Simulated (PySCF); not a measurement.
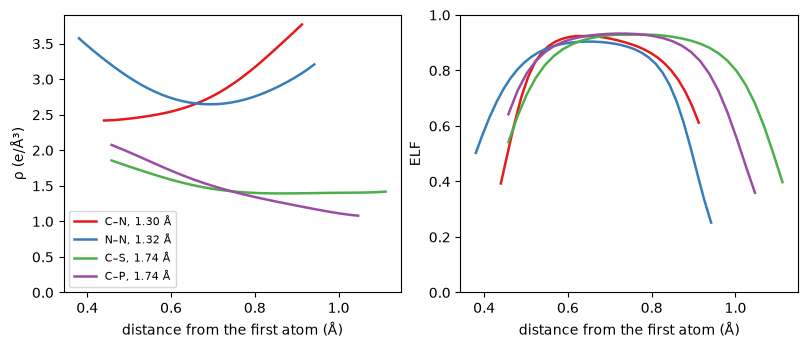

Figure 1: C₃H₅N₂PS (SMILES CSc1[nH]ncp1). Electron density and electron localisation function along straight lines between neighbouring atoms. The curves leave out the atomic cores.

Geometry: GFN2-xTB.

The calculation used B3LYP/def2-SVPD, SCF density, gas phase in PySCF 2.14.0.

```xyz
12

C    -2.3576   -0.5009    0.3820
S    -1.4173    1.0308    0.6018
C     0.1989    0.4054    0.3997
N     1.2380    1.2621    0.4964
N     2.4465    0.7500    0.3382
C     2.3633   -0.5312    0.1138
P     0.7438   -1.2202    0.0785
H    -3.4066   -0.2446    0.4921
H    -2.1642   -0.8996   -0.6104
H    -2.0564   -1.2135    1.1452
H     1.1431    2.2517    0.6781
H     3.2696   -1.0905   -0.0351
```

What can be read from the curves?

Answer. C–N (1.30 Å): the density is about 2.6 e/Å³ at the midpoint; the ELF peaks at about 0.90 between the atoms: a covalent bond.
N–N (1.32 Å): ρ is about 2.7 e/Å³ halfway; the ELF peaks at about 0.90 between the atoms; localised, covalent bonding.
C–S (1.74 Å): ρ at the midpoint is about 1.4 e/Å³; the ELF peaks at about 0.95 between the atoms; localised, covalent bonding.
C–P (1.74 Å): ρ is about 1.3 e/Å³ halfway; the ELF peaks at about 0.95 between the atoms: localised, covalent bonding.

Run time: the TDDFT B3LYP/def2-SVPD run behind this (12 atoms in its input) needed 92 s of wall time on one thread (processor not recorded).
